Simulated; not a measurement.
Run report: GeHBrCl₂F₂, molecular dynamics (part 1 of 4)

The run: molecular dynamics of GeHBrCl₂F₂. Method and program: RKS PBE-D4/def2-SVP.

It belongs to a series of runs on one base structure; here: dynamics from the highest image of the converged band. Figures and captions count atoms from 1; the log counts them from 0 in places.

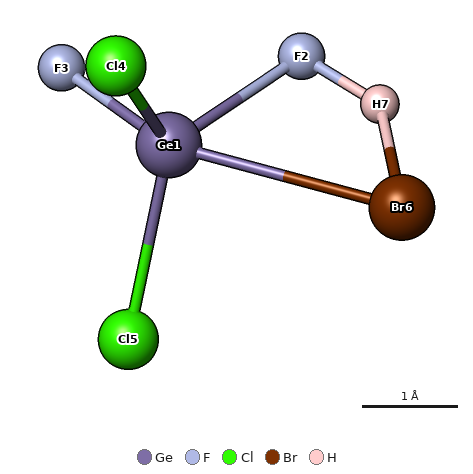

*The structure as given in the input (ball-and-stick view, seen on its broad side; atoms are numbered from 1 in the order of the input). Sticks mark near contacts.*

Bond lengths as drawn: Br–Ge 2.70 Å, Br–H 1.70 Å, Cl–Ge 2.14 to 2.15 Å, F–Ge 1.75 to 1.96 Å and F–H 1.16 Å.

## Input file
```yaml
crystal:
  periodic: [false, false, false]
  atoms:
    - { symbol: Ge, position_ang: [-0.301766, -0.002616, -0.074511] }
    - { symbol: F, position_ang: [-0.031627, 0.013331, 1.870477] }
    - { symbol: F, position_ang: [1.439587, -0.008412, -0.18733] }
    - { symbol: Cl, position_ang: [-0.752355, 1.86981, -1.018228] }
    - { symbol: Cl, position_ang: [-0.75523, -1.868159, -1.032387] }
    - { symbol: Br, position_ang: [-2.673012, -0.011453, 1.219342] }
    - { symbol: H, position_ang: [-1.180696, 0.007499, 2.042937] }
basis:
  gaussian: { orbitals: def2-SVP }
hamiltonian:
  xc: pbe
  dispersion: d4
md:
  timestep: 0.5
  n_steps: 200
  ensemble: nve
  temperature: 300.0
  initial_velocities: maxwell_boltzmann
  seed: 2361
```

Command:
```bash
dft run input.yaml --threads 4 --pin off --max-ram 5120MiB --backend cpu --events-out ev --progress --plain --runs-dir out
```

## Output
```
Engine: dft, aarch64-unknown-linux-gnu
Functional definition: PBE
  parameter kappa = 0.804
  parameter beta = 0.06672455060314922
  exchange = pbe_x(kappa = kappa, mu = beta*pi^2/3)
  correlation = pbe_c(beta = beta)
1440 factors; their error is unknown
mean field evaluation 1: about -156997.7853 eV, gradient 4.9e1 eV
mean field evaluation 2: about -156976.6418 eV, gradient 1.3e2 eV
mean field evaluation 4: about -157001.3671 eV, gradient 7.8e0 eV
mean field evaluation 8: about -157001.4712 eV, gradient 6.9e-2 eV
mean field evaluation 16: about -157001.3436 eV, gradient 5.8e-5 eV
mean field -157001.34362587 eV, -5769.6929589178 hartree, gradient 5.8e-5 eV, S^2 0.000000; 0 other end points of the search recorded, 0 dependent functions left out
the calculation of the forces begins
reference -157001.34365676 eV, -5769.6929600532 hartree; 60, 60 occupied and 73, 73 virtual orbitals, 1440 factors
md step     0: t =     0.00 fs  T =   300.0 K  F+E_penalty+E_count = -157001.61140696 eV  E_kin = 0.193890 eV  conserved = -157001.41751697 eV  (28 SCF iters)
these checks for a lower state are left out or cut short: starts, cluster_reference, orbital_swaps, neighbouring_geometries, increment
1440 factors; their error is unknown
mean field -157001.34347944 eV, -5769.6929535365 hartree, gradient 2.0e-5 eV, S^2 0.000000; 0 other end points of the search recorded, 0 dependent functions left out
the calculation of the forces begins
reference -157001.34351033 eV, -5769.6929546716 hartree; 60, 60 occupied and 73, 73 virtual orbitals, 1440 factors
md step     1: t =     0.50 fs  T =   299.6 K  F+E_penalty+E_count = -157001.61116620 eV  E_kin = 0.193649 eV  conserved = -157001.41751688 eV  (31 SCF iters)
[... from here on the SCF iterations and repeated set-up lines of each step are left out, up to the last step ...]
md step     2: t =     1.00 fs  T =   298.0 K  F+E_penalty+E_count = -157001.61010871 eV  E_kin = 0.192592 eV  conserved = -157001.41751650 eV  (30 SCF iters)
md step     3: t =     1.50 fs  T =   295.1 K  F+E_penalty+E_count = -157001.60824412 eV  E_kin = 0.190730 eV  conserved = -157001.41751407 eV  (30 SCF iters)
md step     4: t =     2.00 fs  T =   291.0 K  F+E_penalty+E_count = -157001.60560617 eV  E_kin = 0.188095 eV  conserved = -157001.41751100 eV  (30 SCF iters)
md step     5: t =     2.50 fs  T =   285.8 K  F+E_penalty+E_count = -157001.60224838 eV  E_kin = 0.184742 eV  conserved = -157001.41750654 eV  (30 SCF iters)
md step     6: t =     3.00 fs  T =   279.7 K  F+E_penalty+E_count = -157001.59824691 eV  E_kin = 0.180746 eV  conserved = -157001.41750076 eV  (30 SCF iters)
md step     7: t =     3.50 fs  T =   272.6 K  F+E_penalty+E_count = -157001.59369822 eV  E_kin = 0.176204 eV  conserved = -157001.41749383 eV  (31 SCF iters)
md step     8: t =     4.00 fs  T =   264.9 K  F+E_penalty+E_count = -157001.58871560 eV  E_kin = 0.171230 eV  conserved = -157001.41748580 eV  (30 SCF iters)
md step     9: t =     4.50 fs  T =   256.8 K  F+E_penalty+E_count = -157001.58342493 eV  E_kin = 0.165947 eV  conserved = -157001.41747747 eV  (30 SCF iters)
md step    10: t =     5.00 fs  T =   248.3 K  F+E_penalty+E_count = -157001.57795674 eV  E_kin = 0.160487 eV  conserved = -157001.41746952 eV  (31 SCF iters)
md step    11: t =     5.50 fs  T =   239.8 K  F+E_penalty+E_count = -157001.57243778 eV  E_kin = 0.154975 eV  conserved = -157001.41746234 eV  (31 SCF iters)
md step    12: t =     6.00 fs  T =   231.4 K  F+E_penalty+E_count = -157001.56698232 eV  E_kin = 0.149526 eV  conserved = -157001.41745645 eV  (30 SCF iters)
md step    13: t =     6.50 fs  T =   223.2 K  F+E_penalty+E_count = -157001.56168350 eV  E_kin = 0.144231 eV  conserved = -157001.41745232 eV  (30 SCF iters)
md step    14: t =     7.00 fs  T =   215.3 K  F+E_penalty+E_count = -157001.55660608 eV  E_kin = 0.139156 eV  conserved = -157001.41744992 eV  (31 SCF iters)
md step    15: t =     7.50 fs  T =   207.9 K  F+E_penalty+E_count = -157001.55178382 eV  E_kin = 0.134334 eV  conserved = -157001.41744984 eV  (30 SCF iters)
md step    16: t =     8.00 fs  T =   200.8 K  F+E_penalty+E_count = -157001.54721751 eV  E_kin = 0.129766 eV  conserved = -157001.41745153 eV  (30 SCF iters)
md step    17: t =     8.50 fs  T =   194.1 K  F+E_penalty+E_count = -157001.54288034 eV  E_kin = 0.125426 eV  conserved = -157001.41745468 eV  (30 SCF iters)
md step    18: t =     9.00 fs  T =   187.6 K  F+E_penalty+E_count = -157001.53872437 eV  E_kin = 0.121266 eV  conserved = -157001.41745847 eV  (30 SCF iters)
md step    19: t =     9.50 fs  T =   181.4 K  F+E_penalty+E_count = -157001.53469060 eV  E_kin = 0.117229 eV  conserved = -157001.41746208 eV  (30 SCF iters)
md step    20: t =    10.00 fs  T =   175.2 K  F+E_penalty+E_count = -157001.53072018 eV  E_kin = 0.113255 eV  conserved = -157001.41746535 eV  (31 SCF iters)
md step    21: t =    10.50 fs  T =   169.1 K  F+E_penalty+E_count = -157001.52676283 eV  E_kin = 0.109296 eV  conserved = -157001.41746732 eV  (31 SCF iters)
md step    22: t =    11.00 fs  T =   163.0 K  F+E_penalty+E_count = -157001.52278631 eV  E_kin = 0.105319 eV  conserved = -157001.41746778 eV  (31 SCF iters)
md step    23: t =    11.50 fs  T =   156.8 K  F+E_penalty+E_count = -157001.51878129 eV  E_kin = 0.101315 eV  conserved = -157001.41746672 eV  (31 SCF iters)
md step    24: t =    12.00 fs  T =   150.5 K  F+E_penalty+E_count = -157001.51476340 eV  E_kin = 0.097299 eV  conserved = -157001.41746408 eV  (31 SCF iters)
md step    25: t =    12.50 fs  T =   144.4 K  F+E_penalty+E_count = -157001.51077306 eV  E_kin = 0.093313 eV  conserved = -157001.41746009 eV  (30 SCF iters)
md step    26: t =    13.00 fs  T =   138.4 K  F+E_penalty+E_count = -157001.50687242 eV  E_kin = 0.089417 eV  conserved = -157001.41745509 eV  (31 SCF iters)
md step    27: t =    13.50 fs  T =   132.6 K  F+E_penalty+E_count = -157001.50314035 eV  E_kin = 0.085691 eV  conserved = -157001.41744932 eV  (31 SCF iters)
md step    28: t =    14.00 fs  T =   127.2 K  F+E_penalty+E_count = -157001.49966730 eV  E_kin = 0.082224 eV  conserved = -157001.41744364 eV  (30 SCF iters)
md step    29: t =    14.50 fs  T =   122.4 K  F+E_penalty+E_count = -157001.49654721 eV  E_kin = 0.079109 eV  conserved = -157001.41743783 eV  (23 SCF iters)
md step    30: t =    15.00 fs  T =   118.3 K  F+E_penalty+E_count = -157001.49387299 eV  E_kin = 0.076440 eV  conserved = -157001.41743250 eV  (23 SCF iters)
md step    31: t =    15.50 fs  T =   115.0 K  F+E_penalty+E_count = -157001.49172932 eV  E_kin = 0.074301 eV  conserved = -157001.41742802 eV  (24 SCF iters)
md step    32: t =    16.00 fs  T =   112.6 K  F+E_penalty+E_count = -157001.49018747 eV  E_kin = 0.072763 eV  conserved = -157001.41742468 eV  (23 SCF iters)
md step    33: t =    16.50 fs  T =   111.2 K  F+E_penalty+E_count = -157001.48930072 eV  E_kin = 0.071878 eV  conserved = -157001.41742270 eV  (23 SCF iters)
md step    34: t =    17.00 fs  T =   110.9 K  F+E_penalty+E_count = -157001.48910072 eV  E_kin = 0.071678 eV  conserved = -157001.41742227 eV  (24 SCF iters)
md step    35: t =    17.50 fs  T =   111.7 K  F+E_penalty+E_count = -157001.48959478 eV  E_kin = 0.072171 eV  conserved = -157001.41742343 eV  (25 SCF iters)
md step    36: t =    18.00 fs  T =   113.5 K  F+E_penalty+E_count = -157001.49076455 eV  E_kin = 0.073338 eV  conserved = -157001.41742634 eV  (25 SCF iters)
md step    37: t =    18.50 fs  T =   116.3 K  F+E_penalty+E_count = -157001.49256492 eV  E_kin = 0.075134 eV  conserved = -157001.41743070 eV  (30 SCF iters)
md step    38: t =    19.00 fs  T =   119.9 K  F+E_penalty+E_count = -157001.49492559 eV  E_kin = 0.077489 eV  conserved = -157001.41743676 eV  (30 SCF iters)
md step    39: t =    19.50 fs  T =   124.3 K  F+E_penalty+E_count = -157001.49775172 eV  E_kin = 0.080308 eV  conserved = -157001.41744411 eV  (31 SCF iters)
md step    40: t =    20.00 fs  T =   129.2 K  F+E_penalty+E_count = -157001.50092782 eV  E_kin = 0.083475 eV  conserved = -157001.41745253 eV  (29 SCF iters)
md step    41: t =    20.50 fs  T =   134.4 K  F+E_penalty+E_count = -157001.50432204 eV  E_kin = 0.086860 eV  conserved = -157001.41746172 eV  (29 SCF iters)
md step    42: t =    21.00 fs  T =   139.8 K  F+E_penalty+E_count = -157001.50779233 eV  E_kin = 0.090321 eV  conserved = -157001.41747112 eV  (29 SCF iters)
md step    43: t =    21.50 fs  T =   145.0 K  F+E_penalty+E_count = -157001.51119436 eV  E_kin = 0.093714 eV  conserved = -157001.41747991 eV  (29 SCF iters)
md step    44: t =    22.00 fs  T =   149.9 K  F+E_penalty+E_count = -157001.51439235 eV  E_kin = 0.096905 eV  conserved = -157001.41748779 eV  (29 SCF iters)
md step    45: t =    22.50 fs  T =   154.4 K  F+E_penalty+E_count = -157001.51726946 eV  E_kin = 0.099776 eV  conserved = -157001.41749392 eV  (29 SCF iters)
md step    46: t =    23.00 fs  T =   158.2 K  F+E_penalty+E_count = -157001.51974068 eV  E_kin = 0.102243 eV  conserved = -157001.41749738 eV  (29 SCF iters)
md step    47: t =    23.50 fs  T =   161.3 K  F+E_penalty+E_count = -157001.52176473 eV  E_kin = 0.104267 eV  conserved = -157001.41749733 eV  (29 SCF iters)
md step    48: t =    24.00 fs  T =   163.8 K  F+E_penalty+E_count = -157001.52335374 eV  E_kin = 0.105860 eV  conserved = -157001.41749340 eV  (30 SCF iters)
md step    49: t =    24.50 fs  T =   165.7 K  F+E_penalty+E_count = -157001.52457738 eV  E_kin = 0.107091 eV  conserved = -157001.41748611 eV  (30 SCF iters)
md step    50: t =    25.00 fs  T =   167.2 K  F+E_penalty+E_count = -157001.52555902 eV  E_kin = 0.108082 eV  conserved = -157001.41747707 eV  (31 SCF iters)
md step    51: t =    25.50 fs  T =   168.6 K  F+E_penalty+E_count = -157001.52645892 eV  E_kin = 0.108993 eV  conserved = -157001.41746618 eV  (30 SCF iters)
md step    52: t =    26.00 fs  T =   170.2 K  F+E_penalty+E_count = -157001.52745551 eV  E_kin = 0.109999 eV  conserved = -157001.41745632 eV  (30 SCF iters)
md step    53: t =    26.50 fs  T =   172.2 K  F+E_penalty+E_count = -157001.52871112 eV  E_kin = 0.111262 eV  conserved = -157001.41744899 eV  (31 SCF iters)
md step    54: t =    27.00 fs  T =   174.7 K  F+E_penalty+E_count = -157001.53034304 eV  E_kin = 0.112897 eV  conserved = -157001.41744611 eV  (31 SCF iters)
md step    55: t =    27.50 fs  T =   177.9 K  F+E_penalty+E_count = -157001.53239769 eV  E_kin = 0.114949 eV  conserved = -157001.41744842 eV  (31 SCF iters)
md step    56: t =    28.00 fs  T =   181.6 K  F+E_penalty+E_count = -157001.53483943 eV  E_kin = 0.117384 eV  conserved = -157001.41745558 eV  (31 SCF iters)
md step    57: t =    28.50 fs  T =   185.8 K  F+E_penalty+E_count = -157001.53755554 eV  E_kin = 0.120089 eV  conserved = -157001.41746611 eV  (31 SCF iters)
md step    58: t =    29.00 fs  T =   190.2 K  F+E_penalty+E_count = -157001.54037764 eV  E_kin = 0.122899 eV  conserved = -157001.41747817 eV  (31 SCF iters)
md step    59: t =    29.50 fs  T =   194.4 K  F+E_penalty+E_count = -157001.54311272 eV  E_kin = 0.125623 eV  conserved = -157001.41748977 eV  (30 SCF iters)
md step    60: t =    30.00 fs  T =   198.2 K  F+E_penalty+E_count = -157001.54557717 eV  E_kin = 0.128078 eV  conserved = -157001.41749877 eV  (30 SCF iters)
md step    61: t =    30.50 fs  T =   201.3 K  F+E_penalty+E_count = -157001.54762759 eV  E_kin = 0.130124 eV  conserved = -157001.41750382 eV  (31 SCF iters)
md step    62: t =    31.00 fs  T =   203.7 K  F+E_penalty+E_count = -157001.54918182 eV  E_kin = 0.131677 eV  conserved = -157001.41750450 eV  (31 SCF iters)
md step    63: t =    31.50 fs  T =   205.4 K  F+E_penalty+E_count = -157001.55022821 eV  E_kin = 0.132727 eV  conserved = -157001.41750096 eV  (31 SCF iters)
md step    64: t =    32.00 fs  T =   206.3 K  F+E_penalty+E_count = -157001.55082443 eV  E_kin = 0.133331 eV  conserved = -157001.41749339 eV  (30 SCF iters)
md step    65: t =    32.50 fs  T =   206.7 K  F+E_penalty+E_count = -157001.55108885 eV  E_kin = 0.133606 eV  conserved = -157001.41748243 eV  (31 SCF iters)
md step    66: t =    33.00 fs  T =   206.9 K  F+E_penalty+E_count = -157001.55118725 eV  E_kin = 0.133717 eV  conserved = -157001.41747025 eV  (31 SCF iters)
md step    67: t =    33.50 fs  T =   207.1 K  F+E_penalty+E_count = -157001.55131241 eV  E_kin = 0.133855 eV  conserved = -157001.41745748 eV  (31 SCF iters)
md step    68: t =    34.00 fs  T =   207.7 K  F+E_penalty+E_count = -157001.55166783 eV  E_kin = 0.134223 eV  conserved = -157001.41744521 eV  (30 SCF iters)
md step    69: t =    34.50 fs  T =   208.9 K  F+E_penalty+E_count = -157001.55244889 eV  E_kin = 0.135014 eV  conserved = -157001.41743457 eV  (30 SCF iters)
md step    70: t =    35.00 fs  T =   211.0 K  F+E_penalty+E_count = -157001.55382477 eV  E_kin = 0.136398 eV  conserved = -157001.41742664 eV  (30 SCF iters)
md step    71: t =    35.50 fs  T =   214.3 K  F+E_penalty+E_count = -157001.55592120 eV  E_kin = 0.138499 eV  conserved = -157001.41742244 eV  (30 SCF iters)
md step    72: t =    36.00 fs  T =   218.8 K  F+E_penalty+E_count = -157001.55880414 eV  E_kin = 0.141381 eV  conserved = -157001.41742300 eV  (29 SCF iters)
md step    73: t =    36.50 fs  T =   224.4 K  F+E_penalty+E_count = -157001.56246491 eV  E_kin = 0.145036 eV  conserved = -157001.41742905 eV  (29 SCF iters)
md step    74: t =    37.00 fs  T =   231.1 K  F+E_penalty+E_count = -157001.56680928 eV  E_kin = 0.149368 eV  conserved = -157001.41744104 eV  (29 SCF iters)
md step    75: t =    37.50 fs  T =   238.6 K  F+E_penalty+E_count = -157001.57165254 eV  E_kin = 0.154194 eV  conserved = -157001.41745860 eV  (29 SCF iters)
md step    76: t =    38.00 fs  T =   246.4 K  F+E_penalty+E_count = -157001.57672649 eV  E_kin = 0.159246 eV  conserved = -157001.41748092 eV  (30 SCF iters)
md step    77: t =    38.50 fs  T =   254.1 K  F+E_penalty+E_count = -157001.58170141 eV  E_kin = 0.164196 eV  conserved = -157001.41750542 eV  (30 SCF iters)
md step    78: t =    39.00 fs  T =   261.0 K  F+E_penalty+E_count = -157001.58622967 eV  E_kin = 0.168703 eV  conserved = -157001.41752699 eV  (30 SCF iters)
md step    79: t =    39.50 fs  T =   266.9 K  F+E_penalty+E_count = -157001.59001494 eV  E_kin = 0.172474 eV  conserved = -157001.41754074 eV  (30 SCF iters)
md step    80: t =    40.00 fs  T =   271.3 K  F+E_penalty+E_count = -157001.59289232 eV  E_kin = 0.175351 eV  conserved = -157001.41754119 eV  (28 SCF iters)
md step    81: t =    40.50 fs  T =   274.5 K  F+E_penalty+E_count = -157001.59490668 eV  E_kin = 0.177381 eV  conserved = -157001.41752534 eV  (27 SCF iters)
md step    82: t =    41.00 fs  T =   276.7 K  F+E_penalty+E_count = -157001.59635231 eV  E_kin = 0.178857 eV  conserved = -157001.41749485 eV  (27 SCF iters)
md step    83: t =    41.50 fs  T =   278.9 K  F+E_penalty+E_count = -157001.59773970 eV  E_kin = 0.180282 eV  conserved = -157001.41745747 eV  (28 SCF iters)
md step    84: t =    42.00 fs  T =   282.0 K  F+E_penalty+E_count = -157001.59967077 eV  E_kin = 0.182245 eV  conserved = -157001.41742576 eV  (27 SCF iters)
md step    85: t =    42.50 fs  T =   286.6 K  F+E_penalty+E_count = -157001.60264492 eV  E_kin = 0.185232 eV  conserved = -157001.41741283 eV  (28 SCF iters)
md step    86: t =    43.00 fs  T =   293.1 K  F+E_penalty+E_count = -157001.60686294 eV  E_kin = 0.189437 eV  conserved = -157001.41742593 eV  (28 SCF iters)
md step    87: t =    43.50 fs  T =   301.2 K  F+E_penalty+E_count = -157001.61211821 eV  E_kin = 0.194655 eV  conserved = -157001.41746296 eV  (28 SCF iters)
md step    88: t =    44.00 fs  T =   309.9 K  F+E_penalty+E_count = -157001.61783171 eV  E_kin = 0.200319 eV  conserved = -157001.41751281 eV  (28 SCF iters)
md step    89: t =    44.50 fs  T =   318.2 K  F+E_penalty+E_count = -157001.62322244 eV  E_kin = 0.205662 eV  conserved = -157001.41756042 eV  (29 SCF iters)
md step    90: t =    45.00 fs  T =   324.8 K  F+E_penalty+E_count = -157001.62753981 eV  E_kin = 0.209947 eV  conserved = -157001.41759247 eV  (28 SCF iters)
md step    91: t =    45.50 fs  T =   329.1 K  F+E_penalty+E_count = -157001.63026773 eV  E_kin = 0.212665 eV  conserved = -157001.41760252 eV  (28 SCF iters)
md step    92: t =    46.00 fs  T =   330.6 K  F+E_penalty+E_count = -157001.63123350 eV  E_kin = 0.213643 eV  conserved = -157001.41759051 eV  (29 SCF iters)
md step    93: t =    46.50 fs  T =   329.6 K  F+E_penalty+E_count = -157001.63061193 eV  E_kin = 0.213050 eV  conserved = -157001.41756173 eV  (29 SCF iters)
md step    94: t =    47.00 fs  T =   327.0 K  F+E_penalty+E_count = -157001.62884667 eV  E_kin = 0.211323 eV  conserved = -157001.41752390 eV  (28 SCF iters)
md step    95: t =    47.50 fs  T =   323.4 K  F+E_penalty+E_count = -157001.62653007 eV  E_kin = 0.209045 eV  conserved = -157001.41748505 eV  (29 SCF iters)
md step    96: t =    48.00 fs  T =   320.0 K  F+E_penalty+E_count = -157001.62427543 eV  E_kin = 0.206823 eV  conserved = -157001.41745219 eV  (28 SCF iters)
md step    97: t =    48.50 fs  T =   317.5 K  F+E_penalty+E_count = -157001.62260344 eV  E_kin = 0.205173 eV  conserved = -157001.41743086 eV  (29 SCF iters)
md step    98: t =    49.00 fs  T =   316.3 K  F+E_penalty+E_count = -157001.62185105 eV  E_kin = 0.204427 eV  conserved = -157001.41742412 eV  (28 SCF iters)
md step    99: t =    49.50 fs  T =   316.7 K  F+E_penalty+E_count = -157001.62211159 eV  E_kin = 0.204676 eV  conserved = -157001.41743561 eV  (29 SCF iters)
md step   100: t =    50.00 fs  T =   318.3 K  F+E_penalty+E_count = -157001.62319864 eV  E_kin = 0.205734 eV  conserved = -157001.41746467 eV  (28 SCF iters)
md step   101: t =    50.50 fs  T =   320.5 K  F+E_penalty+E_count = -157001.62465658 eV  E_kin = 0.207149 eV  conserved = -157001.41750769 eV  (28 SCF iters)
md step   102: t =    51.00 fs  T =   322.2 K  F+E_penalty+E_count = -157001.62582254 eV  E_kin = 0.208266 eV  conserved = -157001.41755685 eV  (28 SCF iters)
md step   103: t =    51.50 fs  T =   322.4 K  F+E_penalty+E_count = -157001.62595654 eV  E_kin = 0.208357 eV  conserved = -157001.41759962 eV  (27 SCF iters)
md step   104: t =    52.00 fs  T =   320.0 K  F+E_penalty+E_count = -157001.62444156 eV  E_kin = 0.206821 eV  conserved = -157001.41762048 eV  (27 SCF iters)
md step   105: t =    52.50 fs  T =   314.7 K  F+E_penalty+E_count = -157001.62102227 eV  E_kin = 0.203417 eV  conserved = -157001.41760562 eV  (27 SCF iters)
md step   106: t =    53.00 fs  T =   307.1 K  F+E_penalty+E_count = -157001.61600438 eV  E_kin = 0.198453 eV  conserved = -157001.41755108 eV  (27 SCF iters)
md step   107: t =    53.50 fs  T =   298.4 K  F+E_penalty+E_count = -157001.61029624 eV  E_kin = 0.192826 eV  conserved = -157001.41746990 eV  (28 SCF iters)
```

Run time: the PBE-D4/def2-SVP dynamics run behind this (7 atoms in its input) took 5.4 min (wall time) on 4 threads of Arm Neoverse V1, with a peak memory of 0.24 GiB. The host was shared, and the program was a development build.
